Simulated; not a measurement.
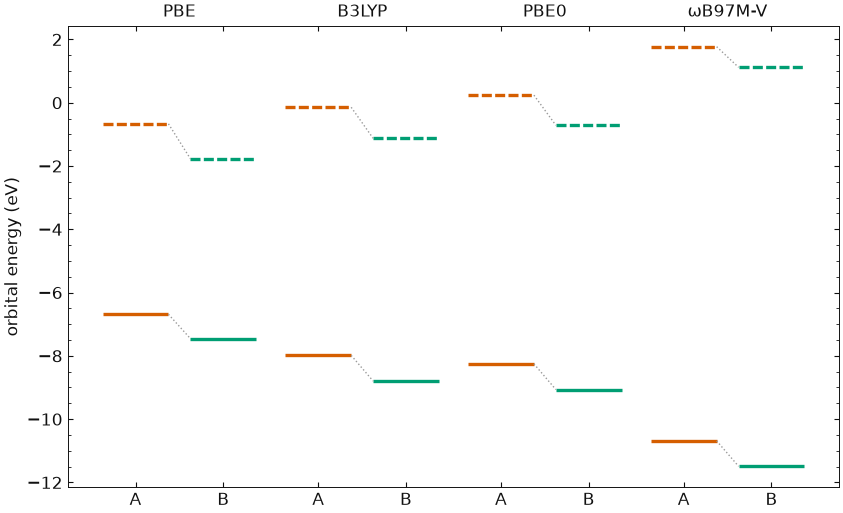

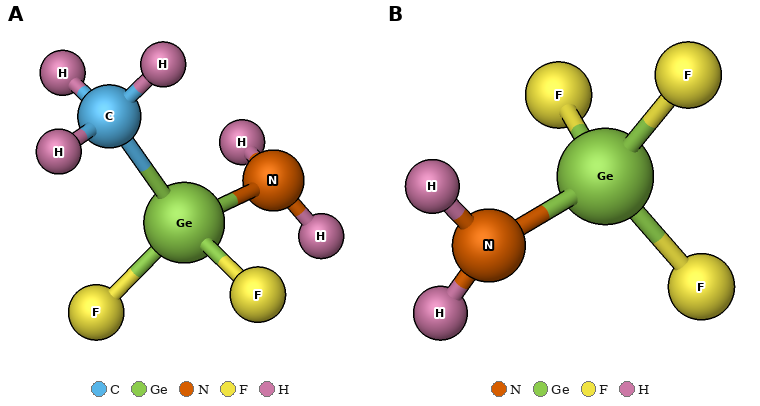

One change: A, CH₅F₂GeN (SMILES [CH3][Ge]([NH2])([F])[F]), becomes B, GeNH₂F₃ (SMILES [NH2][Ge]([F])([F])[F]). CH₃ on Ge is replaced by F. HOMO (solid) and LUMO (dashed) computed in def2-TZVPP at PBE0-D4/def2-TZVP geometries, both minima by their frequencies, gas phase. Empty levels above zero depend strongly on the basis.

What does the change do to HOMO and LUMO?

Answer. PBE: the HOMO falls by 0.77 eV, the LUMO falls by 1.10 eV, and the separation goes from 6.02 to 5.68 eV. B3LYP: the HOMO falls by 0.81 eV, the LUMO falls by 0.98 eV, and the separation goes from 7.84 to 7.67 eV. PBE0: the HOMO falls by 0.81 eV, the LUMO falls by 0.95 eV, and the separation goes from 8.49 to 8.35 eV. ωB97M-V: the HOMO falls by 0.80 eV, the LUMO falls by 0.65 eV, and the separation goes from 12.46 to 12.61 eV.

Do the functionals agree on the effect?

Answer. They agree on the direction for both levels; the HOMO shift lies between −0.81 and −0.77 eV and the LUMO shift between −1.10 and −0.65 eV, while the separations themselves differ by up to 6.9 eV between functionals.
